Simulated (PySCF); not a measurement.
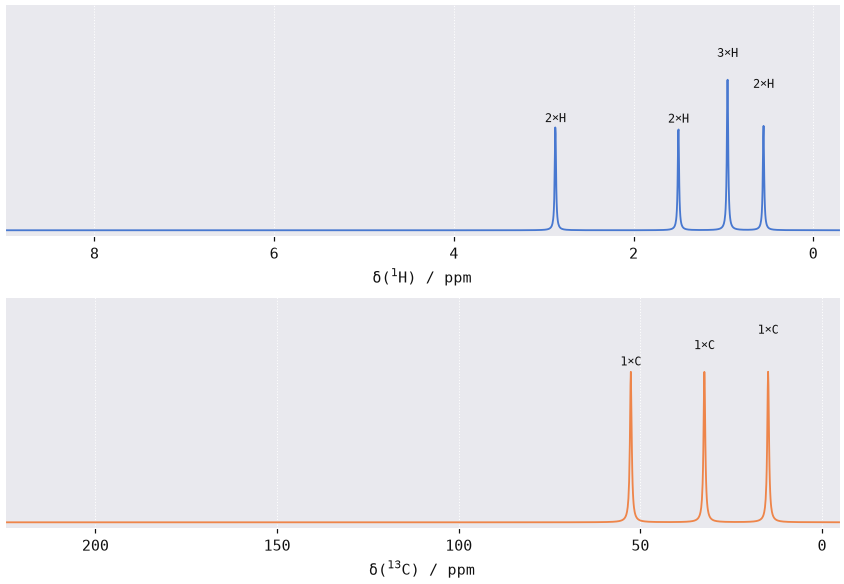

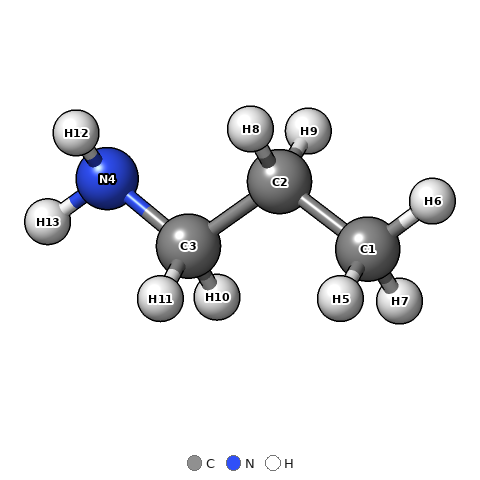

Spectrum and numbered structure of C₃H₉N (1-propanamine), SMILES CCCN. GIAO shifts, KT3/pcSseg-2, PySCF 2.14.0, at a PBE0-D3(BJ)/def2-TZVP geometry (no frequency check), against TMS for ¹H and TMS for ¹³C computed at the same level. Gas phase, fully decoupled, line heights follow the number of nuclei, widths are arbitrary (no quadrupolar broadening); values of one conformer, averaged over nuclei that symmetry, rotation about single bonds or inversion at nitrogen exchange, these motions taken as fast; other conformers aren't averaged in. Protons on N, O or S are those of the isolated molecule, without hydrogen bonds to neighbours or exchange.

Question: Which atoms give which ¹H line?

Answer:
| δ (ppm) | nuclei | atoms |
| --- | --- | --- |
| 2.87 | 2 | H10, H11 |
| 1.50 | 2 | H8, H9 |
| 0.95 | 3 | H5, H6, H7 |
| 0.55 | 2 | H12, H13 |

Question: Which atoms give which ¹³C line?

Answer:
| δ (ppm) | nuclei | atoms |
| --- | --- | --- |
| 52.6 | 1 | C3 |
| 32.4 | 1 | C2 |
| 14.8 | 1 | C1 |

Cost: the KT3/pcSseg-2 NMR shielding run behind this (13 atoms in its input) took 42 s of wall time on 2 threads of AMD EPYC, with a peak memory of 1.6 GiB. The host was shared, so the time is rough.
